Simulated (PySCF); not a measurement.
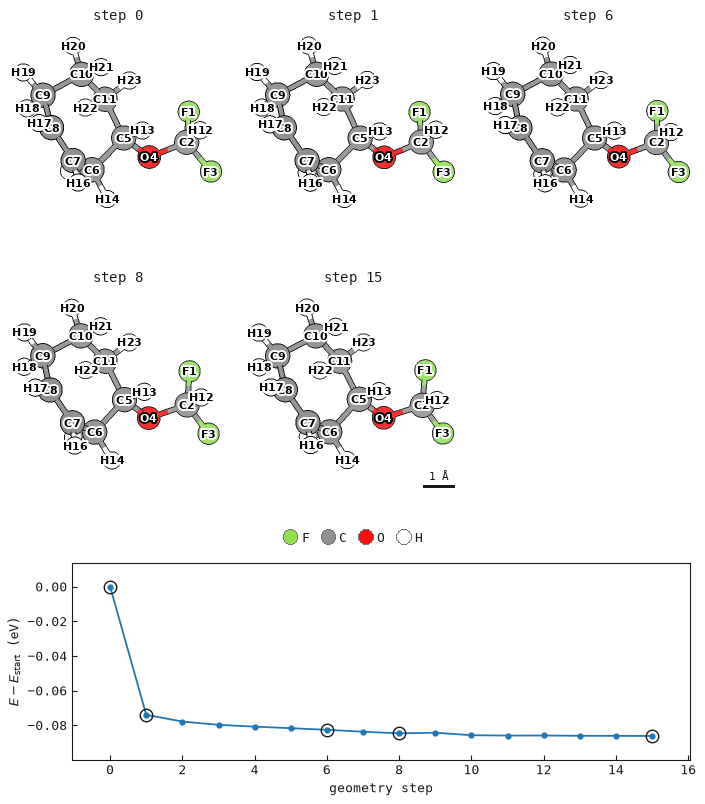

Frames of a relaxation of C$_{8}$H$_{12}$F$_{2}$O, marked on the history of the run. Style: ball-and-stick. Shown at a tilt.

The start comes from GFN2-xTB.

Method: PySCF 2.14.0, density-fitted response routines, PBE0-D3(BJ)/def2-SVP geometry optimisation, gas phase. 

Describe the path.

The largest move after the best rigid fit is that of an H atom, 0.27 Å. Largest moves by element: H 0.27 Å, F 0.24 Å, C 0.10 Å, O 0.07 Å. Among the contacts that change: C–H 1.081 → 1.095 Å, C–C 1.323 → 1.337 Å, C–H 1.092 → 1.106 Å, C–O 1.440 → 1.429 Å. Bond angles that change, for instance: C–C–C 112.0° → 114.9°, C–C–C 112.9° → 115.0°. The energy falls by 0.086 eV in 15 geometry steps. The run took 11 min on 1 thread of Intel(R) Xeon(R) Platinum 8488C, on a shared host. From step 0 to 1: an F atom moves most (0.17 Å), energy −0.074 eV. From step 1 to 6: an F atom moves most (0.13 Å), energy −0.009 eV. From step 6 to 8: an F atom moves most (0.15 Å), energy −0.002 eV. From step 8 to 15: an F atom moves most (0.10 Å), energy −0.001 eV.

```
step  E − E(0), eV
   0        0.0000
   1       -0.0740
   2       -0.0778
   3       -0.0797
   4       -0.0808
   5       -0.0817
   6       -0.0826
   7       -0.0837
   8       -0.0847
   9       -0.0843
  10       -0.0857
  11       -0.0859
  12       -0.0859
  13       -0.0861
  14       -0.0861
  15       -0.0862
```
